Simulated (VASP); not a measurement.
## A metal, barrier and metal stack: HfN/WS2/HfB2

How do the layers of this stack line up?

Method: PBE, no spin polarisation; plane waves and PAW (Hf, N, S, W, B), in VASP 6.6.1.

## (1) The structure

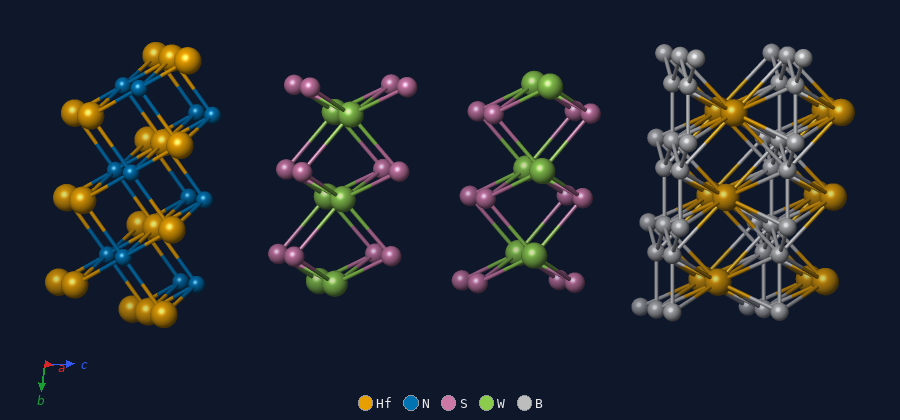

The starting structure, seen from the side, with the c axis across the page (hafnium orange, nitrogen blue, sulfur pink, tungsten green, boron light grey). 2×3×1 cells are drawn. Some periodic images of atoms are drawn too.

The cell holds 16 atoms: 4 Hf, 2 N, 4 S, 2 W and 4 B. Its edges and angles: a = 3.170 Å, b = 3.170 Å, c = 40.303 Å, α = 90.0°, β = 90.0°, γ = 120.0°. It derives from  (HfN/WS2/HfB2). Vacuum lies along c.

Coordinates:

```cif
data_structure
_symmetry_space_group_name_H-M 'P 1'
_symmetry_Int_Tables_number 1
_cell_length_a 3.1700
_cell_length_b 3.1700
_cell_length_c 40.3033
_cell_angle_alpha 90.000
_cell_angle_beta 90.000
_cell_angle_gamma 120.000
_cell_volume 350.74
loop_
_atom_site_label
_atom_site_type_symbol
_atom_site_fract_x
_atom_site_fract_y
_atom_site_fract_z
_atom_site_occupancy
Hf1 Hf 0.33333 0.66667 0.19849 1
Hf2 Hf 0.00000 0.00000 0.26386 1
Hf3 Hf 0.33333 0.66667 0.71530 1
Hf4 Hf 0.33333 0.66667 0.80151 1
N5 N 0.66667 0.33333 0.23118 1
N6 N 0.33333 0.66667 0.29654 1
S7 S 0.66667 0.33333 0.36849 1
S8 S 0.66667 0.33333 0.44640 1
S9 S 0.33333 0.66667 0.52233 1
S10 S 0.33333 0.66667 0.60024 1
W11 W 0.33333 0.66667 0.40745 1
W12 W 0.66667 0.33333 0.56128 1
B13 B 0.66667 0.33333 0.67219 1
B14 B 0.00000 0.00000 0.67219 1
B15 B 0.66667 0.33333 0.75840 1
B16 B 0.00000 0.00000 0.75840 1
```

## (2) Surface relaxation

All atoms relax at the fixed cell.

INCAR reads:

```
SYSTEM = Hf2B2WS2N
PREC = Normal
ENCUT = 400
EDIFF = 1E-05
NELM = 120
ISMEAR = -1
SIGMA = 0.1
LREAL = Auto
ALGO = Fast
GGA = PE
NBANDS = 53
LASPH = .TRUE.
LORBIT = 11
LWAVE = .FALSE.
LCHARG = .FALSE.
KPAR = 4
IBRION = 2
NSW = 60
ISIF = 2
EDIFFG = -0.03
POTIM = 0.4
MAXMIX = 40
IDIPOL = 3
LDIPOL = .TRUE.
DIPOL = 0.5 0.5 0.517
```

POSCAR reads:

```
Hf2B2WS2N
1.0
    3.1700000000      0.0000000000      0.0000000000
   -1.5850000000      2.7453005300      0.0000000000
    0.0000000000      0.0000000000     40.3032860983
Hf N S W B
4 2 4 2 4
Direct
    0.3333333300      0.6666666700      0.1984949808
    0.0000000000      0.0000000000      0.2638585966
    0.3333333300      0.6666666700      0.7152964435
    0.3333333300      0.6666666700      0.8015050192
    0.6666666700      0.3333333300      0.2311767887
    0.3333333300      0.6666666700      0.2965404046
    0.6666666700      0.3333333300      0.3684948351
    0.6666666700      0.3333333300      0.4464041151
    0.3333333300      0.6666666700      0.5223284452
    0.3333333300      0.6666666700      0.6002377252
    0.3333333300      0.6666666700      0.4074494751
    0.6666666700      0.3333333300      0.5612830852
    0.6666666700      0.3333333300      0.6721921557
    0.0000000000      0.0000000000      0.6721921557
    0.6666666700      0.3333333300      0.7584007314
    0.0000000000      0.0000000000      0.7584007314
```

KPOINTS reads:

```
Automatic mesh
0
Gamma
9 9 1
0 0 0
```

Potentials, in the order of the species: Hf, N, S, W and B (PBE family, release 64).

Launch:

```console
$ mpirun -np 4 vasp_std
```

Log:

```text
[banner, memory and clock lines left out]
running    4 mpi-ranks, on    1 nodes
 distrk:  each k-point on    1 cores,    4 groups
 distr:  one band on    1 cores,    1 groups

 POSCAR found type information on POSCAR HfN S W B
 POSCAR found :  5 types and      16 ions
 LDA part: xc-table for (Slater+PW92), standard interpolation
 POSCAR, INCAR and KPOINTS ok, starting setup
 FFT: planning ... GRIDC
 FFT: planning ... GRID_SOFT
 FFT: planning ... GRID
 WAVECAR not read
 entering main loop
       N       E                     dE             d eps       ncg     rms          rms(c)
DAV:   1     0.323596641098E+03    0.32360E+03   -0.26589E+04  1280   0.951E+02
DAV:   2    -0.109581557273E+03   -0.43318E+03   -0.41213E+03  1671   0.223E+02
DAV:   3    -0.153356027487E+03   -0.43774E+02   -0.42657E+02  1611   0.726E+01
DAV:   4    -0.155296350115E+03   -0.19403E+01   -0.19287E+01  1824   0.149E+01
DAV:   5    -0.155350373761E+03   -0.54024E-01   -0.53947E-01  1808   0.253E+00    0.528E+01
RMM:   6    -0.444043093778E+03   -0.28869E+03   -0.21602E+02  1696   0.365E+01    0.416E+01
RMM:   7    -0.142196382924E+04   -0.97792E+03   -0.39668E+02  2100   0.769E+01    0.607E+01
RMM:   8    -0.554009368372E+03    0.86795E+03   -0.11726E+02  1677   0.307E+01    0.431E+01
RMM:   9    -0.448806157002E+03    0.10520E+03   -0.90795E+01  1487   0.228E+01    0.463E+01
RMM:  10    -0.370721580713E+03    0.78085E+02   -0.16330E+02  1685   0.289E+01    0.350E+01
RMM:  11    -0.211318412872E+03    0.15940E+03   -0.18721E+01  1326   0.134E+01    0.250E+01
RMM:  12    -0.178681861205E+03    0.32637E+02   -0.13018E+01  1443   0.870E+00    0.221E+01
RMM:  13    -0.164947898895E+03    0.13734E+02   -0.38692E+00  1589   0.464E+00    0.191E+01
RMM:  14    -0.151208354259E+03    0.13740E+02   -0.51694E+00  1407   0.484E+00    0.163E+01
RMM:  15    -0.147320700498E+03    0.38877E+01   -0.21716E+00  1475   0.345E+00    0.146E+01
RMM:  16    -0.145337967743E+03    0.19827E+01   -0.79467E-01  1598   0.197E+00    0.132E+01
RMM:  17    -0.144874348741E+03    0.46362E+00   -0.81556E-01  1446   0.193E+00    0.129E+01
RMM:  18    -0.144124890902E+03    0.74946E+00   -0.42294E-01  1550   0.141E+00    0.122E+01
RMM:  19    -0.139800871302E+03    0.43240E+01   -0.22490E+00  1787   0.286E+00    0.867E+00
RMM:  20    -0.135993899081E+03    0.38070E+01   -0.28691E+00  1724   0.283E+00    0.499E+00
RMM:  21    -0.135519867148E+03    0.47403E+00   -0.41946E-01  1570   0.128E+00    0.377E+00
RMM:  22    -0.135494545300E+03    0.25322E-01   -0.46053E-02  1588   0.538E-01    0.355E+00
RMM:  23    -0.135562788327E+03   -0.68243E-01   -0.15844E-02  1398   0.280E-01    0.383E+00
RMM:  24    -0.135280145086E+03    0.28264E+00   -0.21018E-01  1821   0.927E-01    0.321E+00
RMM:  25    -0.135339475702E+03   -0.59331E-01   -0.19447E-01  1796   0.844E-01    0.405E+00
RMM:  26    -0.135364060054E+03   -0.24584E-01   -0.96832E-02  1636   0.620E-01    0.445E+00
RMM:  27    -0.135026679058E+03    0.33738E+00   -0.92454E-02  1562   0.573E-01    0.256E+00
RMM:  28    -0.134946099274E+03    0.80580E-01   -0.32145E-02  1421   0.437E-01    0.240E+00
RMM:  29    -0.134866748234E+03    0.79351E-01   -0.41119E-02  1489   0.427E-01    0.174E+00
RMM:  30    -0.134911246161E+03   -0.44498E-01   -0.84300E-03  1457   0.219E-01    0.208E+00
[...]
RMM:  45    -0.134764642633E+03    0.30268E-02   -0.38336E-04  1532   0.389E-02    0.349E-01
RMM:  46    -0.134762603403E+03    0.20392E-02   -0.42977E-04  1527   0.380E-02    0.258E-01
RMM:  47    -0.134763714572E+03   -0.11112E-02   -0.13153E-04  1322   0.279E-02    0.311E-01
RMM:  48    -0.134761328053E+03    0.23865E-02   -0.20321E-03  1906   0.806E-02    0.170E-01
RMM:  49    -0.134761028699E+03    0.29935E-03   -0.13235E-04  1258   0.251E-02    0.131E-01
RMM:  50    -0.134760907740E+03    0.12096E-03   -0.64386E-05  1155   0.196E-02    0.107E-01
RMM:  51    -0.134760918864E+03   -0.11124E-04   -0.36435E-05   987   0.146E-02    0.103E-01
RMM:  52    -0.134760883880E+03    0.34984E-04   -0.25646E-05   899   0.126E-02    0.859E-02
RMM:  53    -0.134760860008E+03    0.23872E-04   -0.43198E-05  1049   0.147E-02    0.666E-02
RMM:  54    -0.134760840414E+03    0.19593E-04   -0.24271E-05   877   0.126E-02    0.490E-02
RMM:  55    -0.134760816474E+03    0.23941E-04   -0.53581E-05  1098   0.162E-02    0.243E-02
RMM:  56    -0.134760815457E+03    0.10169E-05   -0.14661E-05   827   0.101E-02
   1 F= -.13476082E+03 E0= -.13459388E+03  d E =-.134761E+03
 curvature:   0.00 expect dE= 0.000E+00 dE for cont linesearch  0.000E+00
 trial: gam= 0.00000 g(F)=  0.196E+01 g(S)=  0.000E+00 ort = 0.000E+00 (trialstep = 0.100E+01)
 search vector abs. value=  0.196E+01
 bond charge predicted
       N       E                     dE             d eps       ncg     rms          rms(c)
DAV:   1    -0.135974951262E+03   -0.12141E+01   -0.14844E+02  1327   0.328E+01    0.597E+00
RMM:   2    -0.140084777899E+03   -0.41098E+01   -0.62721E+00  1297   0.676E+00    0.836E+00
RMM:   3    -0.137986383239E+03    0.20984E+01   -0.33355E+00  1311   0.466E+00    0.673E+00
RMM:   4    -0.138130905707E+03   -0.14452E+00   -0.13149E+00  1312   0.313E+00    0.721E+00
RMM:   5    -0.136621853016E+03    0.15091E+01   -0.40450E-01  1311   0.170E+00    0.449E+00
RMM:   6    -0.136483430265E+03    0.13842E+00   -0.48390E-01  1321   0.162E+00    0.263E+00
RMM:   7    -0.136392184022E+03    0.91246E-01   -0.36034E-01  1366   0.141E+00    0.161E+00
RMM:   8    -0.136354634144E+03    0.37550E-01   -0.49427E-02  1371   0.709E-01    0.151E+00
RMM:   9    -0.136317146244E+03    0.37488E-01   -0.16415E-02  1343   0.351E-01    0.131E+00
RMM:  10    -0.136283899326E+03    0.33247E-01   -0.16923E-02  1367   0.268E-01    0.116E+00
RMM:  11    -0.136246912803E+03    0.36987E-01   -0.42107E-02  1486   0.416E-01    0.823E-01
RMM:  12    -0.136248347405E+03   -0.14346E-02   -0.12051E-02  1411   0.264E-01    0.851E-01
RMM:  13    -0.136238766267E+03    0.95811E-02   -0.50716E-03  1448   0.162E-01    0.799E-01
RMM:  14    -0.136222528322E+03    0.16238E-01   -0.18936E-02  1557   0.242E-01    0.713E-01
RMM:  15    -0.136209782591E+03    0.12746E-01   -0.32261E-03  1368   0.125E-01    0.594E-01
RMM:  16    -0.136186852129E+03    0.22930E-01   -0.66953E-03  1506   0.152E-01    0.417E-01
RMM:  17    -0.136174741983E+03    0.12110E-01   -0.18251E-03  1434   0.899E-02    0.370E-01
RMM:  18    -0.136157462272E+03    0.17280E-01   -0.37150E-03  1532   0.105E-01    0.306E-01
RMM:  19    -0.136137242077E+03    0.20220E-01   -0.77138E-03  1684   0.146E-01    0.209E-01
RMM:  20    -0.136130590651E+03    0.66514E-02   -0.22731E-03  1529   0.866E-02    0.149E-01
RMM:  21    -0.136126407083E+03    0.41836E-02   -0.44135E-03  1677   0.113E-01    0.446E-02
RMM:  22    -0.136127399056E+03   -0.99197E-03   -0.71547E-04  1296   0.601E-02    0.791E-02
RMM:  23    -0.136126412468E+03    0.98659E-03   -0.66010E-04  1309   0.521E-02    0.284E-02
RMM:  24    -0.136126398658E+03    0.13809E-04   -0.63686E-05  1113   0.213E-02    0.194E-02
RMM:  25    -0.136126400741E+03   -0.20829E-05   -0.36071E-05   969   0.139E-02
   2 F= -.13612640E+03 E0= -.13599082E+03  d E =-.136559E+01
[... from here on, the cycles between the ionic steps are left out ...]
   3 F= -.13617848E+03 E0= -.13604624E+03  d E =-.141767E+01
   4 F= -.13618093E+03 E0= -.13604925E+03  d E =-.142012E+01
   5 F= -.13622867E+03 E0= -.13609942E+03  d E =-.477392E-01
   6 F= -.13623844E+03 E0= -.13611244E+03  d E =-.575077E-01
   7 F= -.13624379E+03 E0= -.13611752E+03  d E =-.535187E-02
   8 F= -.13624384E+03 E0= -.13611707E+03  d E =-.540375E-02
   9 F= -.13624812E+03 E0= -.13612072E+03  d E =-.427444E-02
  10 F= -.13624872E+03 E0= -.13612085E+03  d E =-.487843E-02
  11 F= -.13624907E+03 E0= -.13612037E+03  d E =-.522589E-02
  12 F= -.13624909E+03 E0= -.13612076E+03  d E =-.524607E-02
  13 F= -.13624911E+03 E0= -.13612063E+03  d E =-.526336E-02
  14 F= -.13625017E+03 E0= -.13612214E+03  d E =-.106355E-02
  15 F= -.13625034E+03 E0= -.13612221E+03  d E =-.123014E-02
  16 F= -.13625075E+03 E0= -.13612262E+03  d E =-.410775E-03
  17 F= -.13625083E+03 E0= -.13612278E+03  d E =-.491558E-03
  18 F= -.13625109E+03 E0= -.13612285E+03  d E =-.256214E-03
  19 F= -.13625158E+03 E0= -.13612345E+03  d E =-.755104E-03
  20 F= -.13625205E+03 E0= -.13612397E+03  d E =-.468647E-03
  21 F= -.13625243E+03 E0= -.13612456E+03  d E =-.848789E-03
  22 F= -.13625246E+03 E0= -.13612449E+03  d E =-.876731E-03
  23 F= -.13625279E+03 E0= -.13612485E+03  d E =-.329905E-03
  24 F= -.13625312E+03 E0= -.13612542E+03  d E =-.659270E-03
  25 F= -.13625339E+03 E0= -.13612561E+03  d E =-.272950E-03
  26 F= -.13625410E+03 E0= -.13612607E+03  d E =-.980274E-03
  27 F= -.13625446E+03 E0= -.13612642E+03  d E =-.357715E-03
  28 F= -.13625469E+03 E0= -.13612658E+03  d E =-.592025E-03
  29 F= -.13625481E+03 E0= -.13612661E+03  d E =-.705888E-03
  30 F= -.13625482E+03 E0= -.13612668E+03  d E =-.717956E-03
  31 F= -.13625484E+03 E0= -.13612666E+03  d E =-.736048E-03
  32 F= -.13625528E+03 E0= -.13612714E+03  d E =-.446968E-03
  33 F= -.13625633E+03 E0= -.13612840E+03  d E =-.149728E-02
  34 F= -.13625561E+03 E0= -.13612800E+03  d E =-.777220E-03
  35 F= -.13625660E+03 E0= -.13612872E+03  d E =-.176473E-02
  36 F= -.13625662E+03 E0= -.13612886E+03  d E =-.178530E-02
  37 F= -.13625671E+03 E0= -.13612890E+03  d E =-.187083E-02
  38 F= -.13625673E+03 E0= -.13612895E+03  d E =-.189702E-02
  39 F= -.13625675E+03 E0= -.13612895E+03  d E =-.190971E-02
  40 F= -.13625675E+03 E0= -.13612895E+03  d E =-.191268E-02
  41 F= -.13625865E+03 E0= -.13613043E+03  d E =-.189711E-02
  42 F= -.13625864E+03 E0= -.13613042E+03  d E =-.189458E-02
  43 F= -.13625894E+03 E0= -.13613081E+03  d E =-.291939E-03
  44 F= -.13625900E+03 E0= -.13613086E+03  d E =-.358728E-03
  45 F= -.13625955E+03 E0= -.13613144E+03  d E =-.551146E-03
  46 F= -.13625962E+03 E0= -.13613161E+03  d E =-.621345E-03
  47 F= -.13626001E+03 E0= -.13613171E+03  d E =-.381468E-03
  48 F= -.13626003E+03 E0= -.13613173E+03  d E =-.409192E-03
  49 F= -.13626049E+03 E0= -.13613223E+03  d E =-.461078E-03
  50 F= -.13626069E+03 E0= -.13613243E+03  d E =-.659398E-03
  51 F= -.13626072E+03 E0= -.13613247E+03  d E =-.687264E-03
  52 F= -.13626073E+03 E0= -.13613245E+03  d E =-.692552E-03
  53 F= -.13626106E+03 E0= -.13613291E+03  d E =-.334841E-03
  54 F= -.13626106E+03 E0= -.13613305E+03  d E =-.331189E-03
  55 F= -.13626122E+03 E0= -.13613328E+03  d E =-.162874E-03
  56 F= -.13626125E+03 E0= -.13613332E+03  d E =-.196413E-03
  57 F= -.13626125E+03 E0= -.13613330E+03  d E =-.196632E-03
  58 F= -.13626132E+03 E0= -.13613342E+03  d E =-.623399E-04
 trial-energy change:   -0.000062  1 .order   -0.000042   -0.000111    0.000028
 step:   0.6765(harm=  0.6765)  dis= 0.00064  next Energy=  -136.261298 (dE=-0.445E-04)
 bond charge predicted
       N       E                     dE             d eps       ncg     rms          rms(c)
DAV:   1    -0.136261306022E+03    0.12840E-05   -0.28087E-04  1521   0.595E-02    0.105E-02
RMM:   2    -0.136261301918E+03    0.41038E-05   -0.12826E-05   709   0.126E-02
  59 F= -.13626130E+03 E0= -.13613346E+03  d E =-.479611E-04
 curvature:  -0.52 expect dE=-0.340E-04 dE for cont linesearch -0.384E-05
 trial: gam= 0.14374 g(F)=  0.649E-04 g(S)=  0.000E+00 ort = 0.387E-04 (trialstep = 0.813E+00)
 search vector abs. value=  0.803E-04
 reached required accuracy - stopping structural energy minimisation
```

The job ended after 9.8 min (4 MPI ranks of Intel Xeon 6975P-C (Granite Rapids), shared host; peak memory 1.3 GiB).

Lines that name or quote the potential files are left out of all logs, and their timing lines are given in words.

(Part 1 of 3 ends here.)

[Lines on the potential files, build, host, timing and source positions are cut from VASP's logs without a mark.]

[Logs are printed without paths, hosts, clocks, repeated set-up lines and the standing remarks that a program may print on its own settings, such as how far it seeks lower states.]

[Hosts, paths, dates, database ids (printed as entryN), source tags and the programs' standing remarks are cut or masked in the printed files.]

[Runs that stopped without an error message from VASP are left out.]

[In band tables of VASP the shares of atoms and orbitals are scaled to a sum of 1 inside the atoms' spheres.]
